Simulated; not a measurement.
**Ge: geometry relaxation (part 1 of 2)**

Ge (2 atoms in the cell), computed with DFT, PBEsol, PAW with the program's default frozen-core files, scalar-relativistic, no spin polarisation.

The structure was built on a prototype by a generator; it need not be a known phase. It belongs to a series of runs on one base structure; here: bulk cell relaxed. Figures and captions count atoms from 1; the log counts them from 0 in places.

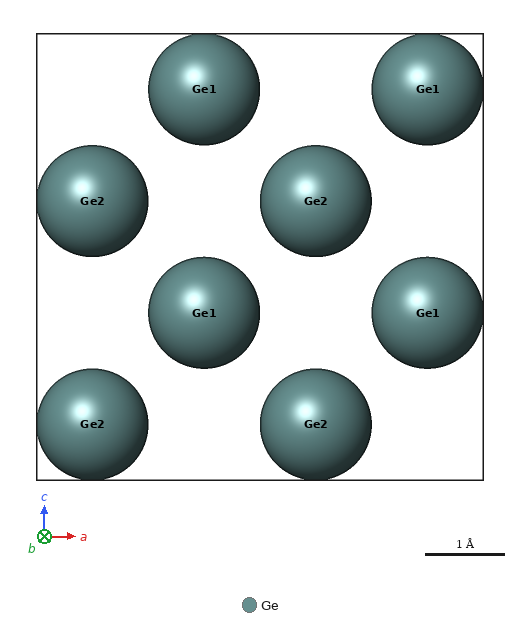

*The input geometry (spheres-only view of the cell 4 times as large as that of the calculation, set on its symmetry axes, along the b axis; atoms are numbered from 1 in the order of the input).*

Input
```yaml
crystal:
  lattice:
    - [0.0, 2.8285347457, 2.8285347457]
    - [2.8285347457, 0.0, 2.8285347457]
    - [2.8285347457, 2.8285347457, 0.0]
  atoms:
    - { symbol: Ge, position: [-0.125, -0.125, -0.125] }
    - { symbol: Ge, position: [0.125, 0.125, 0.125] }
kpoints:
  mp_grid: { grid: [10, 10, 10] }
scf:
  occupations: { method: fermi_dirac, width: 0.02 }
hamiltonian:
  xc: pbesol
  pseudopotentials: { kind: paw }
output:
  forces: true
  stress: true
  write_density: true
  write_potential: true
  elf: true
  volumetric_format: npy
relax:
  f_tol: 0.005
  max_steps: 40
  cell: {}
```

Run on 2 threads of Intel Xeon (Granite Rapids), 64 GiB of memory available, shared host.

Launch command:
```bash
dft run input.yaml --threads 2 --pin off --max-ram 4096MiB --backend cpu --events-out ev --progress --plain --runs-dir out
```

What the program printed
```
Engine: dft, x86_64-unknown-linux-gnu
Pseudopotentials: kind: paw
Pseudopotential: Ge, paw, valence charge 14, recommended cutoff 420 eV (normal), Ge.paw
Functional definition: PBEsol
  exchange = pbesol_x
  correlation = pbesol_c
Crystal: 2 atoms, lattice volume = 45.260 Å³
Basis set: ecut = 420 eV, 893 PW (Γ), exchange–correlation on 54×54×54 points (8 copies of the dense FFT grid, shifted against one another)
Bands: 18, of which v1, the nominal top of the filled ones, is band 14 counted from 1 (13 counted from 0)
Symmetry: 48 space group operations
Space group: Fd-3m (ITA 227), of the structure as read, at distance tolerance 3.6e-5 Å
k-points: 47 of 1000
Non-local potential: Ge, projectors of the file, l = 0: 2, l = 1: 2, l = 2: 3, l = 3: 1
PAW form: soft (Blöchl's): semilocal exchange-correlation on the pseudo side does not see the compensation charge
PAW frozen core: Ge, regenerated for the run's functional, and the local potential with it (the file was generated under x = pbe(κ = 0.804, μ = 0.2195149727645171), c = pbe(β = 0.06672455060314922))
PAW one-centre angular grid: Ge, 590 points (default); XC on 64 Gauss nodes
Initial density: superposition of atomic densities (neutral atoms: chi_scale 0, normalization atom), corrected by the library's trained network
Initial wavefunctions: pseudopotential atomic-orbital guess
Functional: x = pbesol(κ = 0.804, μ = 0.12345679012345678), c = pbesol(β = 0.046)
SCF iter   1: F=—  HF=-8506.990868 eV  |F-HF|=—  |Δ(HF+E_count)|=         —  Δρ=2.58e-3  dr2=3.55e-3  ethr=1.77e-3  ⟨swp⟩=6.0  Hψ=3934  notcnv=0
preconditioner: auto → none  [insulator: Δε(μ)=0.114 eV  Ē_g=23.359 eV  σ=0.020 eV  W_gap=0.72  n_scr=14 (ndim 8)  ℏωp=29.2 eV  f_vac=0.075  D(μ)=0.08/eV (n_scr^D=0)  ε∞_Penn≈2.6]
SCF iter   2: F=—  HF=-8506.989612 eV  |F-HF|=—  |Δ(HF+E_count)|=   1.26e-3  Δρ=1.17e-3  dr2=4.69e-4  ethr=1.27e-5  ⟨swp⟩=2.0  Hψ=1597  notcnv=0
SCF iter   3: F=—  HF=-8506.989738 eV  |F-HF|=—  |Δ(HF+E_count)|=   1.25e-4  Δρ=2.47e-4  dr2=2.23e-5  ethr=1.67e-6  ⟨swp⟩=2.0  Hψ=1538  notcnv=0
SCF iter   4: F=—  HF=-8506.989736 eV  |F-HF|=—  |Δ(HF+E_count)|=   2.33e-6  Δρ=1.52e-4  dr2=5.63e-6  ethr=7.97e-8  ⟨swp⟩=2.0  Hψ=1507  notcnv=0
iter 5 did not close the SCF: its close was put off for the readings that it lacked (scf_convergence_deferred on its scf_iter line)
SCF iter   5: F=-8506.989731 eV  HF=-8506.989731 eV  |F-HF|=6.14e-8  |Δ(HF+E_count)|=   4.26e-6  Δρ=1.35e-5  dr2=4.31e-8  ethr=2.01e-8  ⟨swp⟩=2.0  Hψ=1505  notcnv=0
SCF iter   6: F=-8506.989731 eV  HF=-8506.989731 eV  |F-HF|=1.13e-10  |Δ(HF+E_count)|=   3.18e-9  Δρ=9.48e-7  dr2=1.83e-10  ethr=1.54e-10  ⟨swp⟩=5.0  Hψ=4772  notcnv=0
SCF 1 converged in 6 iterations: F = -8506.989731 eV  dr2 = 1.83e-10
  greatest PAW one-centre occupation: 0.998 electrons in one spin orbital (limit 2), on the Ge atom at site 1 (counted from 0), in its partial waves of l = 2
relax step   1: F+E_penalty+E_count = -8506.98973130 eV  Δ(F+E_penalty+E_count) = +0.000e0 eV  max|allowed force component| = 9.252e-18 eV/Å  Δτ_max = 0.0000 Å  P = +0.673 GPa  Ω = 45.260 Å³  (6 SCF iters, dr2 threshold 1.00e-7 eV, accepted)
Crystal: 2 atoms, lattice volume = 45.620 Å³
Initial density: handed on by an earlier stage of this run
Initial wavefunctions: those handed on with the density
iter 1 solved again at ethr=3.26e-7 eV; its pass at ethr=3.10e-3 eV (dr2=9.12e-5 eV) is discarded
SCF iter   1: F=—  HF=-8506.990581 eV  |F-HF|=—  |Δ(HF+E_count)|=         —  Δρ=3.57e-4  dr2=6.82e-5  ethr=3.26e-7  ⟨swp⟩=2.0  Hψ=4654  notcnv=0
preconditioner: auto → none  [insulator: Δε(μ)=0.093 eV  Ē_g=23.374 eV  σ=0.020 eV  W_gap=0.63  n_scr=14 (ndim 8)  ℏωp=29.1 eV  f_vac=0.061  D(μ)=0.08/eV (n_scr^D=0)  ε∞_Penn≈2.5]
SCF iter   2: F=—  HF=-8506.990579 eV  |F-HF|=—  |Δ(HF+E_count)|=   1.14e-6  Δρ=1.63e-4  dr2=1.24e-5  ethr=2.44e-7  ⟨swp⟩=1.0  Hψ=846  notcnv=0
SCF iter   3: F=-8506.990581 eV  HF=-8506.990581 eV  |F-HF|=1.66e-7  |Δ(HF+E_count)|=   1.78e-6  Δρ=3.03e-5  dr2=1.35e-7  ethr=7.14e-10  ⟨swp⟩=6.0  Hψ=5344  notcnv=0
SCF 2 converged in 3 iterations: F = -8506.990581 eV  dr2 = 1.35e-7
relax step   2: F+E_penalty+E_count = -8506.99058105 eV  Δ(F+E_penalty+E_count) = -8.497e-4 eV  max|allowed force component| = 8.153e-17 eV/Å  Δτ_max = 0.0000 Å  P = +0.129 GPa  Ω = 45.620 Å³  energy of the carried Pulay correction = -5.214e-5 eV  (3 SCF iters, dr2 threshold 2.00e-7 eV, accepted)
Crystal: 2 atoms, lattice volume = 45.706 Å³
iter 1 solved again at ethr=1.67e-8 eV; its pass at ethr=3.10e-3 eV (dr2=4.67e-6 eV) is discarded
SCF iter   1: F=—  HF=-8506.990601 eV  |F-HF|=—  |Δ(HF+E_count)|=         —  Δρ=9.57e-5  dr2=4.21e-6  ethr=1.67e-8  ⟨swp⟩=2.0  Hψ=4649  notcnv=0
preconditioner: auto → none  [insulator: Δε(μ)=0.088 eV  Ē_g=23.366 eV  σ=0.020 eV  W_gap=0.62  n_scr=14 (ndim 8)  ℏωp=29.1 eV  f_vac=0.059  D(μ)=0.08/eV (n_scr^D=0)  ε∞_Penn≈2.5]
SCF iter   2: F=—  HF=-8506.990604 eV  |F-HF|=—  |Δ(HF+E_count)|=   2.76e-6  Δρ=4.28e-5  dr2=7.48e-7  ethr=1.50e-8  ⟨swp⟩=2.0  Hψ=1505  notcnv=0
SCF iter   3: F=—  HF=-8506.990604 eV  |F-HF|=—  |Δ(HF+E_count)|=   2.69e-7  Δρ=1.34e-5  dr2=3.99e-8  ethr=1.48e-10  ⟨swp⟩=5.6  Hψ=5238  notcnv=0
SCF iter   4: F=-8506.990604 eV  HF=-8506.990604 eV  |F-HF|=1.32e-9  |Δ(HF+E_count)|=   1.67e-8  Δρ=2.59e-6  dr2=1.44e-9  ethr=1.43e-10  ⟨swp⟩=7.1  Hψ=4813  notcnv=0
SCF 3 converged in 4 iterations: F = -8506.990604 eV  dr2 = 1.44e-9
relax step   3: F+E_penalty+E_count = -8506.99060378 eV  Δ(F+E_penalty+E_count) = -2.274e-5 eV  max|allowed force component| = 4.915e-17 eV/Å  Δτ_max = 0.0000 Å  P = +0.001 GPa  Ω = 45.706 Å³  energy of the carried Pulay correction = -6.451e-5 eV  (4 SCF iters, dr2 threshold 4.13e-8 eV, accepted)
Initial wavefunctions: pseudopotential atomic-orbital guess (no wavefunctions were taken with the density)
iter 1 solved again at ethr=2.69e-7 eV; its pass at ethr=3.10e-3 eV (dr2=7.53e-5 eV) is discarded
SCF iter   1: F=—  HF=-8506.990660 eV  |F-HF|=—  |Δ(HF+E_count)|=         —  Δρ=5.25e-6  dr2=2.74e-9  ethr=2.69e-7  ⟨swp⟩=3.0  Hψ=5960  notcnv=0
eigensolver tolerance schedule: the retry pair's looser diagonalisation over-reported the residual by 27508.35 of it (diagonalisation noise at an unbounded share of the residual, at the tolerance the schedule requests for it); recorded, not acted on — ethr = c·dr2/N_el stays at c = 1.0e-1
preconditioner: auto → none  [insulator: Δε(μ)=0.088 eV  Ē_g=23.367 eV  σ=0.020 eV  W_gap=0.62  n_scr=14 (ndim 8)  ℏωp=29.1 eV  f_vac=0.059  D(μ)=0.08/eV (n_scr^D=0)  ε∞_Penn≈2.5]
SCF iter   2: F=—  HF=-8506.990664 eV  |F-HF|=—  |Δ(HF+E_count)|=   3.68e-6  Δρ=4.02e-6  dr2=3.76e-9  ethr=9.77e-12  ⟨swp⟩=3.0  Hψ=1979  notcnv=0
SCF iter   3: F=—  HF=-8506.990664 eV  |F-HF|=—  |Δ(HF+E_count)|=  6.80e-10  Δρ=1.35e-6  dr2=2.93e-10  ethr=9.77e-12  ⟨swp⟩=2.0  Hψ=1505  notcnv=0
SCF iter   4: F=-8506.990664 eV  HF=-8506.990664 eV  |F-HF|=9.09e-12  |Δ(HF+E_count)|=  3.93e-10  Δρ=1.19e-7  dr2=8.35e-12  ethr=1.00e-12  ⟨swp⟩=3.9  Hψ=3550  notcnv=0
SCF 4 converged in 4 iterations: F = -8506.990664 eV  dr2 = 8.35e-12
relax step   4: F+E_penalty+E_count = -8506.99066417 eV  Δ(F+E_penalty+E_count) = -6.039e-5 eV  max|allowed force component| = 1.064e-16 eV/Å  Δτ_max = 0.0000 Å  P = +0.002 GPa  Ω = 45.706 Å³  stress off target by 1.55e-3 GPa  SCF on the basis re-selected at this cell (its energy is not comparable with the rows above)  (4 SCF iters)
```

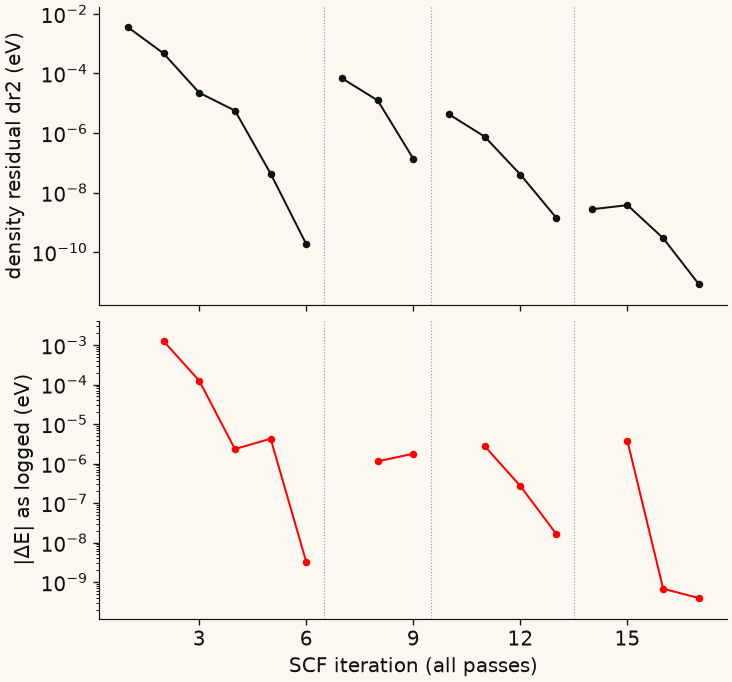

*Convergence of the self-consistent field: density residual dr2 and size of the energy change against the SCF iteration. The dotted lines part the SCF passes of the relaxation: geometry steps, rejected trials and re-solves on a re-selected basis.*

The passes take 6, 3, 4 and 4 iterations.

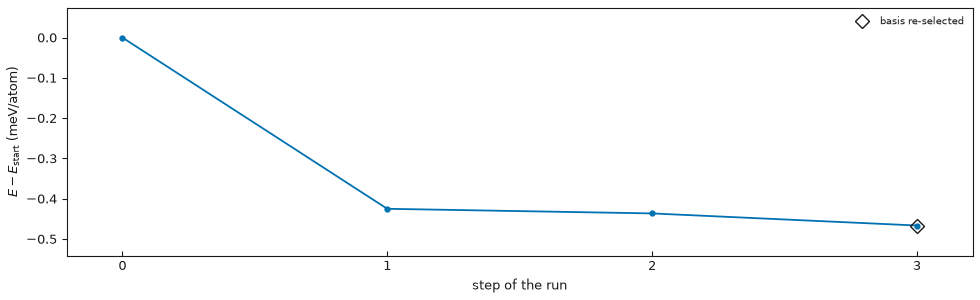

*Progress of the relaxation, step by step (the first geometry is step 0 here and step 1 in the log).*

Over 2 geometry steps the energy falls by 0.4 meV per atom. All forces vanish by symmetry, so only the cell relaxes. The pressure goes from 0.67 to 0.00 GPa. No atom moves by more than 0.005 Å relative to the cell. The volume changes by +1.0 %, with a = b = c 5.657 → 5.676 Å (+0.3 %). Distances before and after: Ge1–Ge2 2.450 → 2.458 Å. The space group stays Fd-3m (No. 227). A last SCF at the same geometry on a re-selected plane-wave basis shifts the energy by next to nothing (0.0 meV per atom). (Atoms are counted from 1 in the order of the input.)

```
basis re-selected at this cell: Δ(F+E_penalty+E_count) = -6.039e-5 eV, ΔP = +0.000 GPa vs the last step (what re-selecting the basis moved, of the pressure what is left beyond the Pulay correction that the steps carried, after the strain that the cell walked since its last selection, with what the two solves' SCF thresholds leave and, on support functions, any second-order correction that the steps lacked; it is no measure of the basis error at this ecutwfc). This SCF's stress stands 1.55e-3 GPa from its target on what of the cell is left free (relax.cell.stress_tol is 5.00e-2 GPa) and its largest allowed force component is 1.06e-16 eV/Å (relax.f_tol is 5.00e-3 eV/Å): within both
SCF converged after 4 iterations
Free energy (F): -8506.990664 eV
Harris-Foulkes:  -8506.990664 eV  (|F-HF|=9.09e-12)
Internal energy: -8506.990567 eV  (E = F + TS)
E sigma→0 (E₀):  -8506.990616 eV
Entropy (-TS):   -0.000097 eV (-0.049 meV/atom)
Fermi energy:    8.328942 eV
--- Per-component energies (eV) ---
  E_band       = -305.459216
  E_kinetic    = 222.997875
  E_local      = -4957.786832  (includes V_loc(G=0)·N_el)
  E_nonlocal   = 840.263779
  E_hartree    = 2172.525099
  E_xc         = -149.890557
  E_vxc        = -129.403352  (∫ρ·V_xc dr)
  E_paw        = -3958.223397  (= ΣΔE_a)
  E_vpaw       = -626.581892  (= ΣTr[D̂ρ^β])
  E_aug_tail   = 0.000812  (compensation charges beyond the density's cutoff)
  E_ewald      = -2678.713217
  E_core_change = 1.835872  (= ΣΔE_core)
  E_smearing   = -0.000097  (= −TS)
  E_closure    = -0.000000  (closes the sum)
  Σ components = -8506.990664   (vs F -8506.990664, Δ=0.00e0)
--- Forces (eV/Å), atoms counted from 1 ---
  atom   1  Ge    -0.00000000     0.00000000     0.00000000
  atom   2  Ge     0.00000000     0.00000000     0.00000000
  max |Σ_I F_I| component: 5.09e-17 eV/Å
```

The run behind this (2 atoms in its input) needed 2.1 s of wall time on 2 threads of Intel Xeon 6975P-C (Granite Rapids). The machine was shared, and the program was a development build.
